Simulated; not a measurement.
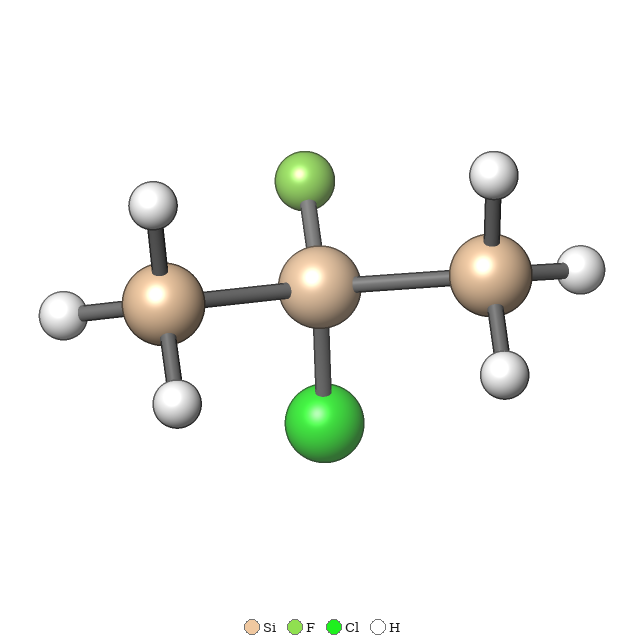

The picture shows a molecular structure as a ball-and-stick model. Every bond is drawn as one stick, whatever its order.

Description:

Formula ClFH6Si3. This geometry has Cs symmetry. Coordination: 3 Si tetrahedral.

More results for the same structure follow; atom numbers are the same in all pictures, views and colours differ. The computed structure is the end point of a PBE0-D4/def2-TZVP optimisation.

## Geometry

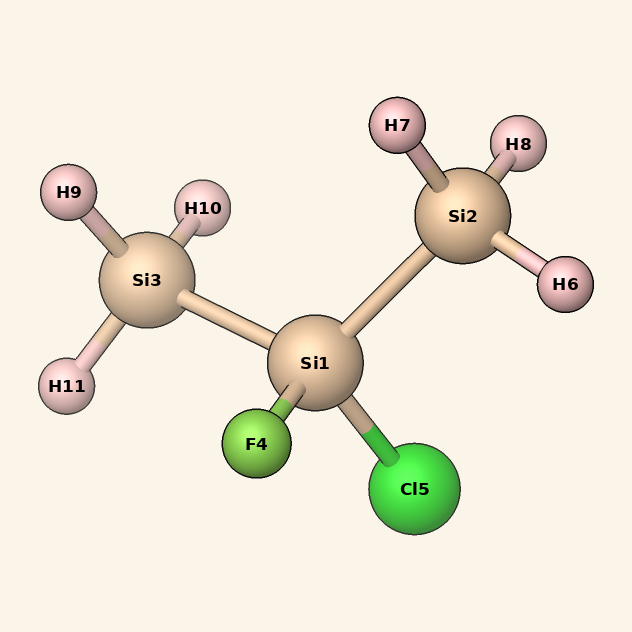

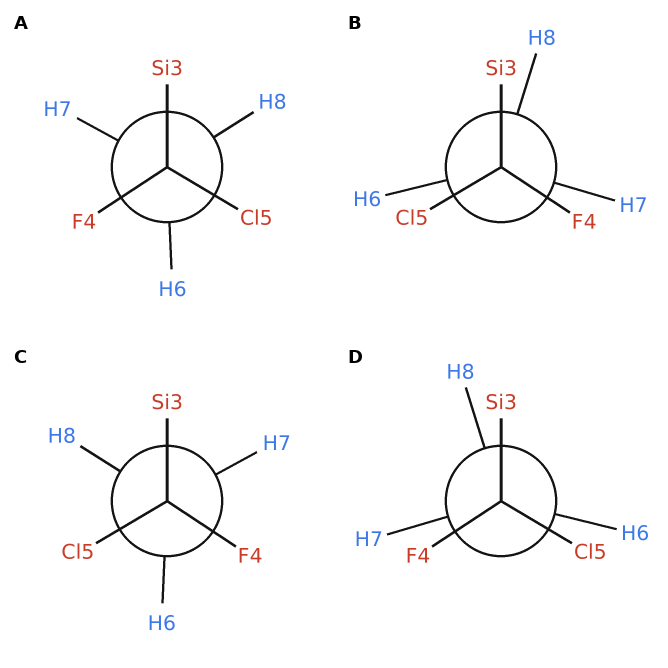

Depth is shown by fading: the farther an atom, the more it takes the colour of the background. Bonds that would overlap in a projection are set slightly apart.

Which Newman projection shows the view along Si1–Si2, with Si1 in front?

C. The torsion angle Cl5–Si1–Si2–H6 is −57°, synclinal (gauche).

## Electronic properties

Properties computed with RKS PBE0-D4/def2-TZVP.

Computed properties:

- dipole moment: 1.58 D
- dispersion correction: −26.5 kJ/mol

## Vibrations

Harmonic vibrations computed with RKS PBE0-D4/def2-TZVP at a stationary point of the same level.

How many vibrational modes are there, and where do they lie?

27 modes: 84, 84, 94, 107, 127, 194, 228, 349, 420, 486, 501, 529, 555, 581, 850, 855, 892, 927, 932, 933, 936, 2217, 2221, 2232, 2235, 2238, 2239 cm⁻¹.

## Charges

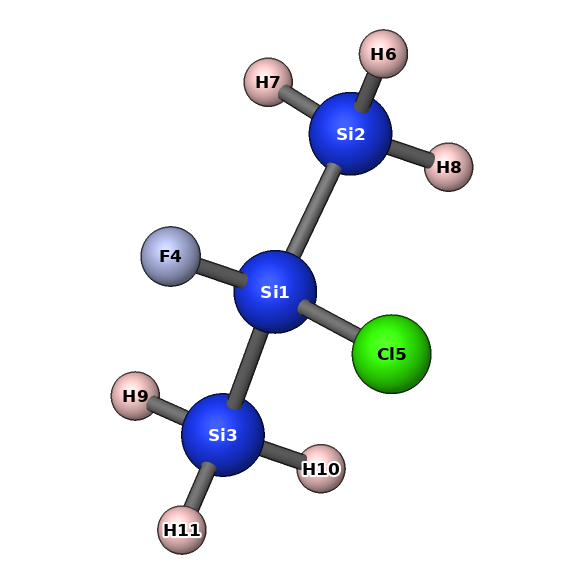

The questions are on Mulliken charges. Level of theory: RKS PBE0-D4/def2-TZVP.

List the Mulliken charges.

```
atom  value (e)
 Si1       0.56
 Si2      −0.02
 Si3      −0.02
  F4      −0.30
 Cl5      −0.22
  H6       0.01
  H7       0.00
  H8       0.00
  H9       0.00
 H10       0.00
 H11       0.01
```

Mulliken values depend strongly on the basis set and can even reverse the polarity of a bond.

Wall time of the runs with 11 atoms in the input: PBE0-D4/def2-TZVP relaxation, 5.5 s; PBE0-D4/def2-TZVP vibrational analysis, 58 s. They ran on one NVIDIA H100 GPU, with 4 threads of AMD EPYC 7R13. Launch command: `dft run in.yaml --threads 4 --pin off --events-out ev --progress --plain --max-ram 66560MiB --backend cuda --devices 0, --max-vram 37GiB`. This isn't a like-for-like benchmark. The hosts and some GPUs were shared with other jobs. The program was a development build.
